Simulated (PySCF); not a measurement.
**Geometry relaxation of C$_{3}$H$_{9}$FGaO$_{3}$ (charge −1)**

- system: C$_{3}$H$_{9}$FGaO$_{3}$, charge −1, SMILES C[O][Ga-]([F])([O]C)[O]C
- method: PBE0-D3(BJ)/ma-def2-SVP geometry optimisation, gas phase (PySCF 2.14.0)

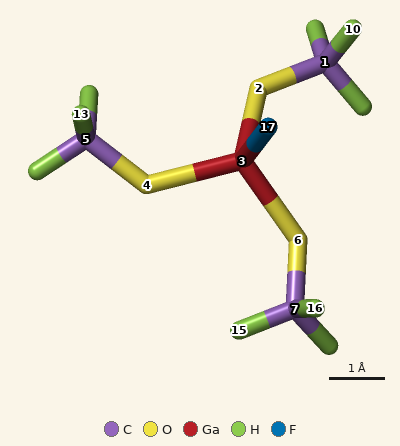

Fig. 1: The structure as given in the input (stick view, seen at a tilt; atoms are numbered from 1 in the order of the input). Sticks mark near contacts.

**Input**
```
{"job": {"xc": "PBE0", "basis": "ma-def2-SVP", "d3": "d3bj", "grid": 1, "kind": "geom"}, "charge": -1, "multiplicity": 1}
C     -0.742417     2.756564     0.041415
O      0.160593     1.710749     0.237712
Ga     0.080949     0.025682    -0.439025
O      1.322684    -1.044957     0.345511
C      2.674810    -0.778709     0.564572
O     -1.587505    -0.667315    -0.237464
C     -2.004213    -1.978686    -0.470074
H     -1.783612     2.439277     0.165079
H     -0.525571     3.538882     0.785673
H     -0.642391     3.196435    -0.959189
H      2.838448     0.201465     1.025447
H      3.068718    -1.551940     1.242489
H      3.252897    -0.811232    -0.367621
H     -3.022603    -2.088921    -0.065798
H     -1.356623    -2.716108     0.017186
H     -2.032389    -2.213845    -1.541553
F      0.452536     0.107925    -2.235000
```

The first line tells a small driver script what to run in PySCF; the rest is the geometry in Å.

Machine: 1 CPU thread, shared host.

Run as:
```bash
OMP_NUM_THREADS=1 python <driver script> task.json out
```

**Output**
```
step   0  E = -2368.98396988  max force = 0.024137
step   1  E = -2368.98766850  max force = 0.008468
step   2  E = -2368.98806175  max force = 0.003178
step   3  E = -2368.98825229  max force = 0.001350
step   4  E = -2368.98828803  max force = 0.000988
step   5  E = -2368.98831304  max force = 0.000817
step   6  E = -2368.98832501  max force = 0.000470
step   7  E = -2368.98833429  max force = 0.000930
step   8  E = -2368.98835547  max force = 0.000614
step   9  E = -2368.98837284  max force = 0.000854
step  10  E = -2368.98837987  max force = 0.000624
step  11  E = -2368.98837744  max force = 0.000626
step  12  E = -2368.98837810  max force = 0.000197
optimisation converged
```

**Trajectory as extended XYZ (Å, eV, eV/Å), 13 frames, from step=0 to step=12**
```
17
Properties=species:S:1:pos:R:3:forces:R:3 step=0 energy=-64463.33728
C    -0.7424    2.7566    0.0414    0.8742  -0.9156   0.2215
O     0.1606    1.7107    0.2377   -0.1621   0.6208   0.2007
Ga    0.0809    0.0257   -0.4390    0.1078   0.0217  -0.5137
O     1.3227   -1.0450    0.3455    0.5640  -0.2262   0.3197
C     2.6748   -0.7787    0.5646   -1.2412  -0.3124  -0.1770
O    -1.5875   -0.6673   -0.2375   -0.5221  -0.4316   0.0865
C    -2.0042   -1.9787   -0.4701    0.3092   1.2250   0.2288
H    -1.7836    2.4393    0.1651   -0.4696  -0.0505   0.0648
H    -0.5256    3.5389    0.7857   -0.1012   0.2894   0.0896
H    -0.6424    3.1964   -0.9592   -0.0301   0.2650  -0.3737
H     2.8384    0.2015    1.0254    0.1505   0.4019   0.2241
H     3.0687   -1.5519    1.2425    0.2736  -0.0905   0.1433
H     3.2529   -0.8112   -0.3676    0.3294  -0.0090  -0.3244
H    -3.0226   -2.0889   -0.0658   -0.2339  -0.2166   0.0298
H    -1.3566   -2.7161    0.0172    0.2138  -0.3705   0.1990
H    -2.0324   -2.2138   -1.5415   -0.0632  -0.1883  -0.4170
F     0.4525    0.1079   -2.2350    0.0011  -0.0126  -0.0021
17
Properties=species:S:1:pos:R:3:forces:R:3 step=1 energy=-64463.43792
C    -0.6922    2.6923    0.0384   -0.0508   0.1393   0.0336
O     0.2370    1.7161    0.3185    0.0780  -0.4354  -0.0578
Ga    0.0693    0.0133   -0.3893   -0.0148  -0.0033   0.0376
O     1.2819   -1.1364    0.4099   -0.4214   0.1862  -0.1254
C     2.6020   -0.7689    0.5410    0.1588  -0.0553   0.0773
O    -1.6637   -0.6063   -0.1780    0.3778   0.2718   0.0481
C    -1.9757   -1.9156   -0.4670   -0.1233  -0.1102  -0.0005
H    -1.7434    2.3471    0.1459    0.0060   0.0178   0.0007
H    -0.5575    3.5446    0.7400   -0.0564   0.0148  -0.0548
H    -0.5938    3.1059   -0.9906   -0.0129   0.0056  -0.0011
H     2.7386    0.2443    0.9776    0.0060  -0.0093  -0.0007
H     3.1192   -1.4852    1.2167    0.0533   0.0588  -0.0334
H     3.1574   -0.7801   -0.4237    0.0065   0.0077   0.0006
H    -3.0014   -2.1408   -0.1011    0.0317  -0.0632  -0.0379
H    -1.2919   -2.6496    0.0122   -0.0155  -0.0045  -0.0039
H    -1.9689   -2.1362   -1.5582    0.0011  -0.0106   0.0033
F     0.4407    0.0807   -2.1835   -0.0241  -0.0102   0.1144
17
Properties=species:S:1:pos:R:3:forces:R:3 step=2 energy=-64463.44862
C    -0.6826    2.6826   -0.0158   -0.1231   0.0886   0.0399
O     0.2104    1.6969    0.3491    0.0368   0.1549  -0.0033
Ga    0.0666    0.0015   -0.3276   -0.0043  -0.0103   0.0277
O     1.2697   -1.0985    0.5047    0.1244  -0.1156   0.0280
C     2.6067   -0.7627    0.5554    0.1086   0.0576   0.0761
O    -1.6376   -0.6189   -0.0786   -0.1634  -0.0456  -0.0333
C    -1.9883   -1.8973   -0.4591    0.0015  -0.1394   0.0388
H    -1.7465    2.3672    0.0796    0.0586   0.0196  -0.0171
H    -0.5587    3.5740    0.6383    0.0120  -0.0339  -0.0302
H    -0.5495    3.0398   -1.0632    0.0217  -0.0466   0.0348
H     2.7866    0.2479    0.9885   -0.0020  -0.0567  -0.0330
H     3.1600   -1.4840    1.1962   -0.0276   0.0118  -0.0292
H     3.1084   -0.7752   -0.4398   -0.0560  -0.0077   0.0249
H    -3.0290   -2.1228   -0.1385    0.0270   0.0280  -0.0145
H    -1.3403   -2.6801   -0.0020   -0.0441   0.0318  -0.0385
H    -1.9537   -2.0615   -1.5608    0.0102   0.0478   0.0439
F     0.4302    0.0179   -2.1137    0.0197   0.0159  -0.1150
17
Properties=species:S:1:pos:R:3:forces:R:3 step=3 energy=-64463.45381
C    -0.6919    2.6941   -0.0320    0.0140  -0.0325   0.0611
O     0.1932    1.7111    0.3696   -0.0243   0.0518  -0.0434
Ga    0.0622    0.0007   -0.2910    0.0136  -0.0017  -0.0467
O     1.2845   -1.0934    0.5371    0.0694  -0.0056  -0.0166
C     2.6269   -0.7646    0.5604   -0.0618   0.0104   0.0342
O    -1.6431   -0.6383   -0.0465   -0.0346  -0.0484  -0.0445
C    -1.9959   -1.9080   -0.4624    0.0280   0.0311   0.0627
H    -1.7560    2.3876    0.0607   -0.0113   0.0043  -0.0080
H    -0.5657    3.5996    0.5985    0.0073   0.0074  -0.0033
H    -0.5427    3.0175   -1.0858    0.0139  -0.0170  -0.0151
H     2.8204    0.2414    0.9917    0.0145   0.0054  -0.0033
H     3.1862   -1.4922    1.1853    0.0015  -0.0134  -0.0003
H     3.1017   -0.7775   -0.4454   -0.0127  -0.0031  -0.0155
H    -3.0414   -2.1303   -0.1613   -0.0112   0.0072  -0.0045
H    -1.3605   -2.7034   -0.0156   -0.0025  -0.0157  -0.0089
H    -1.9460   -2.0419   -1.5652    0.0080   0.0207  -0.0123
F     0.4214    0.0236   -2.0885   -0.0119  -0.0008   0.0644
17
Properties=species:S:1:pos:R:3:forces:R:3 step=4 energy=-64463.45478
C    -0.6876    2.6983   -0.0442    0.0170  -0.0326   0.0068
O     0.1850    1.7139    0.3773   -0.0063  -0.0044   0.0001
Ga    0.0595   -0.0051   -0.2654   -0.0119  -0.0061   0.0508
O     1.2890   -1.0912    0.5671   -0.0143   0.0220  -0.0034
C     2.6310   -0.7647    0.5726   -0.0226  -0.0114  -0.0031
O    -1.6470   -0.6495   -0.0283    0.0227   0.0053  -0.0019
C    -2.0041   -1.9074   -0.4718    0.0038   0.0223   0.0127
H    -1.7558    2.4072    0.0507   -0.0140   0.0017   0.0019
H    -0.5508    3.6155    0.5665    0.0048   0.0096   0.0031
H    -0.5312    2.9957   -1.1048    0.0005  -0.0010  -0.0102
H     2.8359    0.2385    1.0048    0.0040   0.0120   0.0067
H     3.1982   -1.4982    1.1838    0.0045  -0.0057   0.0025
H     3.0881   -0.7742   -0.4415    0.0030   0.0014  -0.0079
H    -3.0563   -2.1248   -0.1909   -0.0079  -0.0011  -0.0024
H    -1.3833   -2.7187   -0.0335    0.0058  -0.0134   0.0036
H    -1.9391   -2.0179   -1.5765    0.0033   0.0020  -0.0096
F     0.4228    0.0083   -2.0560    0.0074  -0.0006  -0.0497
17
Properties=species:S:1:pos:R:3:forces:R:3 step=5 energy=-64463.45546
C    -0.6783    2.6959   -0.0611   -0.0069   0.0234  -0.0098
O     0.1791    1.7173    0.3998    0.0145  -0.0420   0.0038
Ga    0.0585   -0.0062   -0.2315    0.0043   0.0075  -0.0237
O     1.2875   -1.0871    0.6043   -0.0267  -0.0025   0.0129
C     2.6328   -0.7793    0.5861    0.0135   0.0066  -0.0161
O    -1.6472   -0.6503    0.0025    0.0133   0.0257   0.0151
C    -2.0145   -1.8890   -0.4820   -0.0105  -0.0143  -0.0130
H    -1.7513    2.4221    0.0364   -0.0015  -0.0003   0.0058
H    -0.5334    3.6326    0.5182   -0.0008   0.0005  -0.0025
H    -0.5119    2.9541   -1.1306   -0.0026   0.0008  -0.0014
H     2.8605    0.2181    1.0217    0.0003  -0.0001   0.0053
H     3.2022   -1.5253    1.1803   -0.0003  -0.0011   0.0009
H     3.0695   -0.7865   -0.4371    0.0046  -0.0004   0.0021
H    -3.0753   -2.0978   -0.2270    0.0002  -0.0015  -0.0017
H    -1.4145   -2.7228   -0.0556    0.0009  -0.0018   0.0040
H    -1.9299   -1.9696   -1.5881    0.0006  -0.0018  -0.0002
F     0.4213   -0.0006   -2.0266   -0.0028   0.0013   0.0185
17
Properties=species:S:1:pos:R:3:forces:R:3 step=6 energy=-64463.45579
C    -0.6459    2.7028   -0.0633   -0.0176  -0.0127  -0.0222
O     0.1925    1.7107    0.4043    0.0171   0.0117   0.0172
Ga    0.0558   -0.0124   -0.2192    0.0035  -0.0107  -0.0188
O     1.2745   -1.0966    0.6281   -0.0231   0.0017  -0.0080
C     2.6227   -0.8027    0.5928    0.0216   0.0054  -0.0001
O    -1.6555   -0.6412    0.0145    0.0052   0.0157   0.0035
C    -2.0369   -1.8670   -0.4923    0.0006  -0.0157  -0.0126
H    -1.7241    2.4531    0.0457    0.0068   0.0073   0.0049
H    -0.4767    3.6439    0.5017    0.0042  -0.0009   0.0020
H    -0.4825    2.9419   -1.1378   -0.0023   0.0045   0.0041
H     2.8667    0.1890    1.0335   -0.0017  -0.0071   0.0003
H     3.1923   -1.5593    1.1734   -0.0004   0.0018  -0.0014
H     3.0458   -0.8060   -0.4362    0.0010  -0.0018   0.0024
H    -3.1044   -2.0618   -0.2550    0.0001   0.0001   0.0002
H    -1.4564   -2.7166   -0.0690   -0.0057   0.0047   0.0010
H    -1.9374   -1.9339   -1.5980   -0.0022  -0.0032   0.0034
F     0.4241   -0.0182   -2.0137   -0.0071  -0.0006   0.0242
17
Properties=species:S:1:pos:R:3:forces:R:3 step=7 energy=-64463.45604
C    -0.5573    2.7170   -0.0672   -0.0218  -0.0182  -0.0178
O     0.2491    1.7054    0.4165    0.0000   0.0313   0.0028
Ga    0.0580   -0.0143   -0.2029   -0.0080   0.0027   0.0470
O     1.2383   -1.1315    0.6532    0.0278  -0.0282  -0.0101
C     2.5985   -0.8979    0.6066   -0.0091   0.0428   0.0043
O    -1.6724   -0.5872    0.0307   -0.0344  -0.0196  -0.0099
C    -2.1022   -1.7832   -0.5100    0.0478  -0.0039  -0.0095
H    -1.6424    2.5189    0.0788    0.0209   0.0105   0.0016
H    -0.3321    3.6698    0.4574    0.0043  -0.0058   0.0026
H    -0.4133    2.9093   -1.1539   -0.0012   0.0051   0.0113
H     2.8900    0.0717    1.0685    0.0024  -0.0227  -0.0105
H     3.1414   -1.6921    1.1616   -0.0052  -0.0038  -0.0009
H     3.0090   -0.8934   -0.4276   -0.0019  -0.0061   0.0075
H    -3.1843   -1.9287   -0.3066   -0.0021   0.0082   0.0062
H    -1.5761   -2.6685   -0.0869   -0.0187   0.0168  -0.0045
H    -1.9730   -1.8352   -1.6136   -0.0101  -0.0060   0.0091
F     0.4230   -0.0344   -1.9947    0.0093  -0.0029  -0.0291
17
Properties=species:S:1:pos:R:3:forces:R:3 step=8 energy=-64463.45662
C    -0.4979    2.7281   -0.0510   -0.0161  -0.0177  -0.0060
O     0.2845    1.6956    0.4282   -0.0027   0.0315   0.0104
Ga    0.0555   -0.0174   -0.1957    0.0005   0.0005   0.0037
O     1.2150   -1.1630    0.6516    0.0149  -0.0114  -0.0067
C     2.5787   -0.9526    0.5967    0.0073   0.0055   0.0124
O    -1.6873   -0.5546    0.0289   -0.0272  -0.0129  -0.0026
C    -2.1415   -1.7377   -0.5198    0.0242  -0.0055  -0.0031
H    -1.5854    2.5663    0.1177    0.0112   0.0089  -0.0012
H    -0.2322    3.6777    0.4603    0.0039  -0.0050   0.0010
H    -0.3688    2.9061   -1.1417    0.0025   0.0022   0.0062
H     2.8917    0.0059    1.0666    0.0003  -0.0082  -0.0070
H     3.1109   -1.7628    1.1394   -0.0041   0.0032  -0.0039
H     2.9818   -0.9455   -0.4402   -0.0046  -0.0025   0.0029
H    -3.2297   -1.8543   -0.3297    0.0039   0.0064   0.0026
H    -1.6452   -2.6371   -0.0914   -0.0103   0.0093  -0.0028
H    -2.0007   -1.7921   -1.6215   -0.0053  -0.0020   0.0043
F     0.4244   -0.0371   -1.9883    0.0014  -0.0022  -0.0101
17
Properties=species:S:1:pos:R:3:forces:R:3 step=9 energy=-64463.45709
C    -0.4186    2.7520   -0.0191   -0.0026  -0.0089   0.0173
O     0.3126    1.6873    0.4700   -0.0019   0.0039   0.0015
Ga    0.0430   -0.0125   -0.1752   -0.0036   0.0044  -0.0120
O     1.1795   -1.1987    0.6481    0.0034  -0.0009  -0.0006
C     2.5488   -1.0384    0.5688   -0.0059  -0.0101   0.0125
O    -1.7121   -0.5173    0.0399    0.0311   0.0044  -0.0051
C    -2.1835   -1.6813   -0.5339   -0.0439  -0.0004   0.0106
H    -1.5094    2.6564    0.1742   -0.0091   0.0054  -0.0041
H    -0.0892    3.6944    0.4674    0.0007   0.0033  -0.0022
H    -0.3018    2.9010   -1.1151    0.0080  -0.0047  -0.0039
H     2.9067   -0.0993    1.0444    0.0050   0.0107  -0.0011
H     3.0598   -1.8749    1.0914    0.0008   0.0005  -0.0029
H     2.9323   -1.0332   -0.4751   -0.0049  -0.0002  -0.0064
H    -3.2792   -1.7672   -0.3712    0.0070  -0.0061  -0.0060
H    -1.7257   -2.5987   -0.1025    0.0094  -0.0053   0.0030
H    -2.0186   -1.7293   -1.6322    0.0073   0.0046  -0.0056
F     0.4090   -0.0150   -1.9698   -0.0008  -0.0006   0.0052
17
Properties=species:S:1:pos:R:3:forces:R:3 step=10 energy=-64463.45728
C    -0.4071    2.7539   -0.0035    0.0130   0.0150   0.0263
O     0.3011    1.6841    0.5075   -0.0048  -0.0279  -0.0126
Ga    0.0397   -0.0117   -0.1550    0.0135   0.0065  -0.0085
O     1.1797   -1.2042    0.6574   -0.0206   0.0269  -0.0155
C     2.5477   -1.0508    0.5465    0.0049  -0.0321   0.0181
O    -1.7147   -0.5200    0.0462    0.0003  -0.0019   0.0063
C    -2.1945   -1.6758   -0.5372   -0.0106   0.0134   0.0135
H    -1.5005    2.6829    0.1845   -0.0167  -0.0024  -0.0030
H    -0.0626    3.6971    0.4711   -0.0039   0.0066  -0.0046
H    -0.2803    2.8843   -1.1004    0.0072  -0.0079  -0.0082
H     2.9221   -0.1138    1.0131    0.0035   0.0180   0.0023
H     3.0653   -1.8900    1.0580    0.0061   0.0019  -0.0021
H     2.9071   -1.0487   -0.5058   -0.0059   0.0023  -0.0096
H    -3.2914   -1.7524   -0.3805   -0.0029  -0.0036  -0.0044
H    -1.7474   -2.5996   -0.1088    0.0102  -0.0121   0.0018
H    -2.0242   -1.7185   -1.6348    0.0067   0.0035  -0.0081
F     0.4136    0.0081   -1.9483   -0.0002  -0.0062   0.0083
17
Properties=species:S:1:pos:R:3:forces:R:3 step=11 energy=-64463.45722
C    -0.4648    2.7516   -0.0113    0.0135   0.0167   0.0089
O     0.2522    1.6959    0.5162   -0.0014  -0.0322  -0.0091
Ga    0.0339   -0.0066   -0.1445    0.0035   0.0041  -0.0128
O     1.2016   -1.1717    0.6667   -0.0098   0.0171   0.0032
C     2.5659   -0.9983    0.5408   -0.0023  -0.0139   0.0010
O    -1.7069   -0.5605    0.0575    0.0038   0.0057   0.0088
C    -2.1527   -1.7290   -0.5277   -0.0017   0.0111   0.0012
H    -1.5616    2.6578    0.1456   -0.0100  -0.0074  -0.0011
H    -0.1539    3.7012    0.4738   -0.0024   0.0029  -0.0017
H    -0.3096    2.8864   -1.1041   -0.0001  -0.0024  -0.0060
H     2.9296   -0.0477    0.9886    0.0015   0.0087   0.0030
H     3.1024   -1.8208    1.0595    0.0045  -0.0014   0.0017
H     2.9138   -1.0064   -0.5154   -0.0007   0.0007  -0.0049
H    -3.2456   -1.8417   -0.3660   -0.0068  -0.0030  -0.0006
H    -1.6733   -2.6398   -0.1059    0.0073  -0.0081   0.0020
H    -1.9867   -1.7612   -1.6264    0.0041  -0.0006  -0.0034
F     0.4096    0.0159   -1.9377   -0.0030   0.0019   0.0098
17
Properties=species:S:1:pos:R:3:forces:R:3 step=12 energy=-64463.45723
C    -0.4870    2.7506   -0.0288   -0.0008   0.0002  -0.0056
O     0.2379    1.7039    0.5061   -0.0007   0.0068   0.0040
Ga    0.0316   -0.0035   -0.1414   -0.0013  -0.0049  -0.0028
O     1.2078   -1.1523    0.6794    0.0002  -0.0039  -0.0001
C     2.5711   -0.9788    0.5444    0.0016   0.0092   0.0019
O    -1.7035   -0.5720    0.0694   -0.0009  -0.0011   0.0036
C    -2.1339   -1.7472   -0.5146    0.0038   0.0003  -0.0101
H    -1.5846    2.6412    0.1148    0.0030  -0.0011  -0.0003
H    -0.1950    3.7046    0.4593    0.0003  -0.0009   0.0016
H    -0.3210    2.8867   -1.1201   -0.0018   0.0019   0.0013
H     2.9356   -0.0239    0.9838    0.0011  -0.0037  -0.0023
H     3.1122   -1.7966    1.0660   -0.0005  -0.0005  -0.0003
H     2.9130   -0.9930   -0.5138   -0.0005  -0.0019   0.0009
H    -3.2249   -1.8765   -0.3517   -0.0007   0.0007   0.0026
H    -1.6397   -2.6513   -0.0943   -0.0014   0.0033   0.0017
H    -1.9684   -1.7765   -1.6138   -0.0021  -0.0035   0.0028
F     0.4030    0.0101   -1.9350    0.0008  -0.0010   0.0012
```

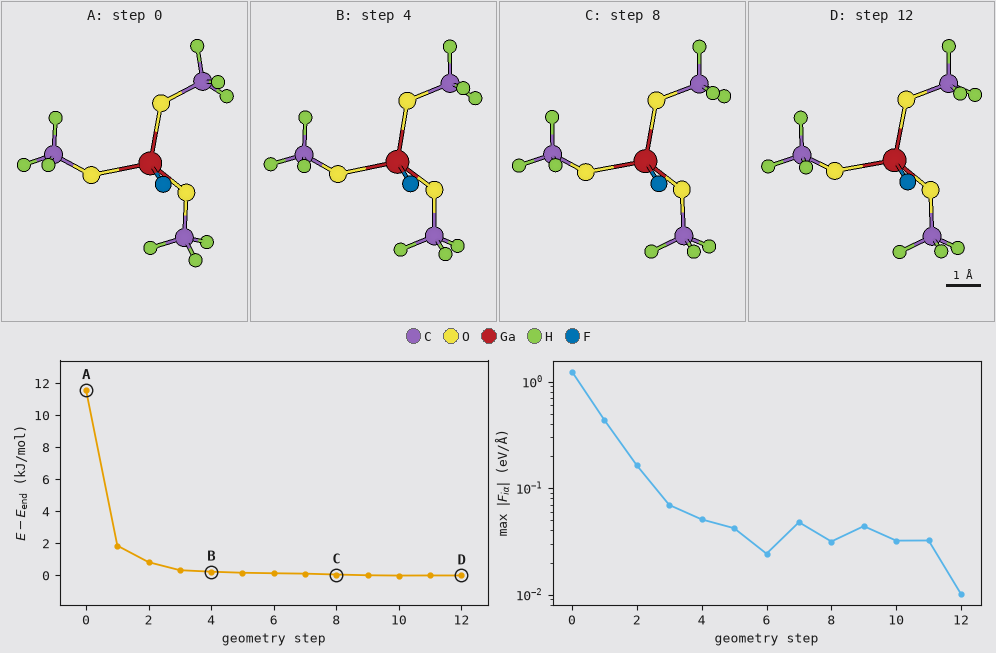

Fig. 2: Frames of the relaxation (ball-and-stick view, seen at a tilt) above the curves, on which the letters mark them (steps are counted from 0).

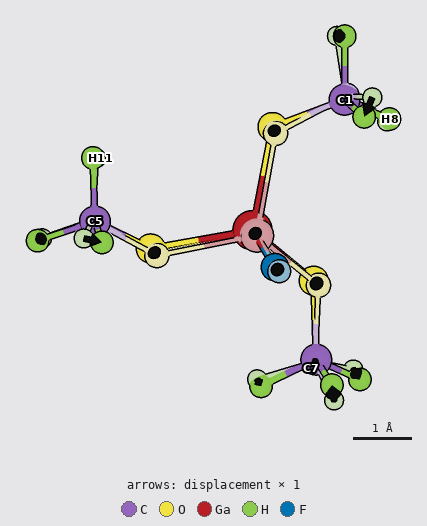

Fig. 3: Start (faint) and end (solid) with the displacements as black arrows, at true length (ball-and-stick view, seen at a tilt). The two geometries are laid on each other by the best rigid fit. The largest moves after the best rigid fit, 0.37 Å, are those of H10 and H16. By element the largest moves are H 0.37 Å, O 0.32 Å, F 0.31 Å, Ga 0.30 Å, C 0.08 Å. Among the contacts that change: Ga3–O4 1.818 → 1.838 Å, C1–H10 1.098 → 1.112 Å, C1–O2 1.396 → 1.381 Å, Ga3–F17 1.836 → 1.832 Å. Among the angles that change: Ga3–O6–C7 127.9° → 120.6°. The energy falls by 11.6 kJ/mol in 12 geometry steps. Largest force component: 1.2 eV/Å at the start, 0.01 eV/Å at the end. (Atoms are counted from 1 in the order of the input.)

**Key numbers**

| quantity | value |
| --- | --- |
| outcome | converged |
| total energy | −2368.988378 hartree |
| point group | C1 |
| wall time | 2.6 min |
| peak memory | 0.95 GiB |

Hardware used: one thread of AMD EPYC 9R45. The machine was shared with other jobs.
